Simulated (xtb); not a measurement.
Energy and gradient calculation, with input and output: C2H8GaN

- system: C2H8GaN (GaMe2(NH2)), SMILES [CH3][Ga]([CH3])[NH2]
- method: GFN2-xTB (xtb 6.7.1)

The geometry was optimised with GFN2-xTB.

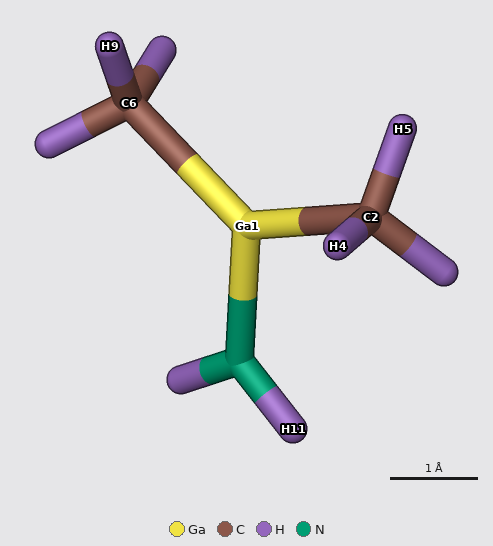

*The input geometry (stick view, seen at a tilt; atoms are numbered from 1 in the order of the input). Sticks mark near contacts.*

**Key numbers**

```tsv
quantity	value
outcome	converged
electrons treated	24
total energy	−12.448791 hartree
dispersion energy	−0.005136 hartree
basis functions	30
largest force	0.001 eV/Å
HOMO	−10.01 eV
LUMO	−5.65 eV
dipole moment	0.23 D
hardware	1 thread of Intel Xeon @ 2.50GHz (Skylake/Cascade Lake), 189 GiB of memory available, shared host
peak memory	0.072 GiB
```

**Notes**

Settings noted for this run: method = gfn2-xtb; task = gradient; x = {"accuracy": 30}; geo = {"prev": "A"}. These settings are looser than, or depart from, a standard set-up, so the numbers are not reference values for this system.

**Input (mol.xyz)**
```
12
C2H8GaN
Ga    -0.05903    -0.10318    -0.00018
C      1.96713    -0.25614     0.06220
H      2.29232    -1.19201    -0.39794
H      2.32264    -0.24789     1.09571
H      2.44707     0.57457    -0.46009
C     -1.19445     1.58214    -0.05939
H     -2.14393     1.41935     0.45582
H     -1.41692     1.85994    -1.09279
H     -0.68369     2.42615     0.40948
N     -0.97817    -1.68060    -0.00368
H     -0.56711    -2.60561    -0.00740
H     -1.98586    -1.77671    -0.00175
```

Run as:
```bash
xtb mol.xyz --grad --acc 30 --gfn 2 > out.txt
```

**The program's output**
```
* xtb version 6.7.1
   ID    Z sym.   atoms
    1   31 Ga     1
    2    6 C      2, 6
    3    1 H      3-5, 7-9, 11, 12
    4    7 N      10

           -------------------------------------------------
          |                Calculation Setup                |
           -------------------------------------------------

          program call               : xtb mol.xyz --grad --acc 30 --gfn 2
          coordinate file            : mol.xyz
          omp threads                :                     1

           -------------------------------------------------
          |                 G F N 2 - x T B                 |
           -------------------------------------------------

      * Hamiltonian:
        H0-scaling (s, p, d)           1.850000    2.230000    2.230000
        zeta-weighting                 0.500000
      * Dispersion:
        s8                             2.700000
        a1                             0.520000
        a2                             5.000000
        s9                             5.000000
      * Repulsion:
        kExp                           1.500000    1.000000
        rExp                           1.000000
      * Coulomb:
        alpha                          2.000000
        third order                    shell-resolved
        anisotropic                    true
        a3                             3.000000
        a5                             4.000000
        cn-shift                       1.200000
        cn-exp                         4.000000
        max-rad                        5.000000

          ...................................................
          :                      SETUP                      :
          :.................................................:
          :  # basis functions                  30          :
          :  # atomic orbitals                  29          :
          :  # shells                           17          :
          :  # electrons                        24          :
          :  max. iterations                   250          :
          :  Hamiltonian                  GFN2-xTB          :
          :  restarted?                      false          :
          :  GBSA solvation                  false          :
          :  PC potential                    false          :
          :  electronic temp.          300.0000000     K    :
          :  accuracy                   30.0000000          :
          :  -> integral cutoff          0.2000000E+02      :
          :  -> integral neglect         0.3000000E-06      :
          :  -> SCF convergence          0.3000000E-04 Eh   :
          :  -> wf. convergence          0.3000000E-02 e    :
          :  Broyden damping             0.4000000          :
          :  net charge                          0          :
          :  unpaired electrons                  0          :
          ...................................................

 iter      E             dE          RMSdq      gap      omega  full diag
   1    -12.5789993 -0.125790E+02  0.123E+01    3.75       0.0  T
   2    -12.5998904 -0.208911E-01  0.729E+00    4.49       1.0  T
   3    -12.6000980 -0.207623E-03  0.201E+00    4.18       1.0  T
   4    -12.6016597 -0.156169E-02  0.291E-01    4.38       1.0  T
   5    -12.6017612 -0.101468E-03  0.170E-01    4.39       1.0  T
   6    -12.6017666 -0.537956E-05  0.727E-02    4.36       1.0  T
   7    -12.6017688 -0.225454E-05  0.218E-02    4.36       1.3  T
   8    -12.6017693 -0.525597E-06  0.295E-03    4.36       9.8  T

   *** convergence criteria satisfied after 8 iterations ***

         #    Occupation            Energy/Eh            Energy/eV
      -------------------------------------------------------------
         1        2.0000           -0.5835519             -15.8793
       ...           ...                  ...                  ...
         6        2.0000           -0.4668140             -12.7027
         7        2.0000           -0.4651920             -12.6585
         8        2.0000           -0.4641862             -12.6312
         9        2.0000           -0.4624638             -12.5843
        10        2.0000           -0.4143853             -11.2760
        11        2.0000           -0.3808016             -10.3621
        12        2.0000           -0.3678444             -10.0096 (HOMO)
        13                         -0.2076195              -5.6496 (LUMO)
        14                         -0.1169150              -3.1814
        15                          0.0227267               0.6184
        16                          0.0583530               1.5879
        17                          0.0709997               1.9320
       ...                                ...                  ...
        29                          1.1780087              32.0552
      -------------------------------------------------------------
                  HL-Gap            0.1602249 Eh            4.3599 eV
             Fermi-level           -0.2877319 Eh           -7.8296 eV

 SCC (total)                   0 d,  0 h,  0 min,  0.013 sec
 SCC setup                      ...        0 min,  0.000 sec (  1.400%)
 Dispersion                     ...        0 min,  0.000 sec (  0.889%)
 classical contributions        ...        0 min,  0.000 sec (  0.275%)
 integral evaluation            ...        0 min,  0.002 sec ( 15.898%)
 iterations                     ...        0 min,  0.006 sec ( 45.686%)
 molecular gradient             ...        0 min,  0.004 sec ( 33.427%)
 printout                       ...        0 min,  0.000 sec (  2.234%)

         :::::::::::::::::::::::::::::::::::::::::::::::::::::
         ::                     SUMMARY                     ::
         :::::::::::::::::::::::::::::::::::::::::::::::::::::
         :: total energy             -12.448791240840 Eh    ::
         :: gradient norm              0.000031649327 Eh/a0 ::
         :: HOMO-LUMO gap              4.359942400935 eV    ::
         ::.................................................::
         :: SCC energy               -12.601753297389 Eh    ::
         :: -> isotropic ES            0.027474991875 Eh    ::
         :: -> anisotropic ES          0.002395997134 Eh    ::
         :: -> anisotropic XC          0.005960523544 Eh    ::
         :: -> dispersion             -0.005136221302 Eh    ::
         :: repulsion energy           0.152962056549 Eh    ::
         :: add. restraining           0.000000000000 Eh    ::
         :: total charge               0.000000000000 e     ::
         :::::::::::::::::::::::::::::::::::::::::::::::::::::

           -------------------------------------------------
          |                Property Printout                |
           -------------------------------------------------

    * Orbital Energies and Occupations

         #    Occupation            Energy/Eh            Energy/eV
      -------------------------------------------------------------
         1        2.0000           -0.5835519             -15.8793
         2        2.0000           -0.5730355             -15.5931
         3        2.0000           -0.5721458             -15.5689
         4        2.0000           -0.5237809             -14.2528
         5        2.0000           -0.4935626             -13.4305
         6        2.0000           -0.4668140             -12.7027
         7        2.0000           -0.4651920             -12.6585
         8        2.0000           -0.4641862             -12.6312
         9        2.0000           -0.4624638             -12.5843
        10        2.0000           -0.4143853             -11.2760
        11        2.0000           -0.3808016             -10.3621
        12        2.0000           -0.3678444             -10.0096 (HOMO)
        13                         -0.2076195              -5.6496 (LUMO)
        14                         -0.1169150              -3.1814
        15                          0.0227267               0.6184
        16                          0.0583530               1.5879
        17                          0.0709997               1.9320
        18                          0.0889624               2.4208
        19                          0.0949855               2.5847
        20                          0.1813715               4.9354
        21                          0.1819746               4.9518
        22                          0.2053449               5.5877
        23                          0.2112505               5.7484
       ...                                ...                  ...
        29                          1.1780087              32.0552
      -------------------------------------------------------------
                  HL-Gap            0.1602249 Eh            4.3599 eV
             Fermi-level           -0.2877319 Eh           -7.8296 eV

     #   Z          covCN         q      C6AA      α(0)
     1  31 Ga       2.516    -0.003   218.870    33.177
     2   6 C        3.627    -0.146    23.803     7.028
     3   1 H        0.924     0.062     2.173     2.305
     4   1 H        0.924     0.056     2.250     2.346
     5   1 H        0.924     0.055     2.262     2.352
     6   6 C        3.627    -0.146    23.804     7.029
     7   1 H        0.924     0.062     2.177     2.307
     8   1 H        0.924     0.056     2.246     2.344
     9   1 H        0.924     0.055     2.261     2.352
    10   7 N        2.528    -0.381    29.875     8.117
    11   1 H        0.860     0.165     1.303     1.788
    12   1 H        0.860     0.165     1.302     1.788

 Mol. C6AA /au·bohr⁶  :       1653.289667
 Mol. C8AA /au·bohr⁸  :      72797.293557
 Mol. α(0) /au        :         72.932417

Wiberg/Mayer (AO) data.
largest (>0.10) Wiberg bond orders for each atom

 ---------------------------------------------------------------------------
     #   Z sym  total        # sym  WBO       # sym  WBO       # sym  WBO
 ---------------------------------------------------------------------------
     1  31 Ga   3.451 --    10 N    1.210     2 C    0.905     6 C    0.905
     2   6 C    3.971 --     5 H    0.938     4 H    0.934     3 H    0.933
                             1 Ga   0.905     6 C    0.164
     3   1 H    0.996 --     2 C    0.933
     4   1 H    0.997 --     2 C    0.934
     5   1 H    0.997 --     2 C    0.938
     6   6 C    3.971 --     9 H    0.938     8 H    0.934     7 H    0.933
                             1 Ga   0.905     2 C    0.164
     7   1 H    0.996 --     6 C    0.933
     8   1 H    0.997 --     6 C    0.934
     9   1 H    0.997 --     6 C    0.938
    10   7 N    3.238 --     1 Ga   1.210    11 H    0.924    12 H    0.924
    11   1 H    0.973 --    10 N    0.924
    12   1 H    0.973 --    10 N    0.924
 ---------------------------------------------------------------------------

Topologies differ in total number of bonds
Writing topology from bond orders to xtbtopo.mol

molecular dipole:
                 x           y           z       tot (Debye)
 q only:       -0.010      -0.017       0.000
   full:        0.044       0.077       0.000       0.225
molecular quadrupole (traceless):
                xx          xy          yy          xz          yz          zz
 q only:        1.376      -0.007       1.364       0.032      -0.011      -2.739
  q+dip:        2.415      -0.044       2.346       0.159      -0.079      -4.761
   full:        0.676       0.144       0.823      -0.024       0.018      -1.499

           -------------------------------------------------
          | TOTAL ENERGY              -12.448791240840 Eh   |
          | GRADIENT NORM               0.000031649327 Eh/α |
          | HOMO-LUMO GAP               4.359942400935 eV   |
           -------------------------------------------------

------------------------------------------------------------------------
------------------------------------------------------------------------
 total:
 *  cpu-time:     0 d,  0 h,  0 min,  0.036 sec
 * ratio c/w:     0.998 speedup
 SCF:
 *  cpu-time:     0 d,  0 h,  0 min,  0.013 sec
 * ratio c/w:     1.000 speedup
```
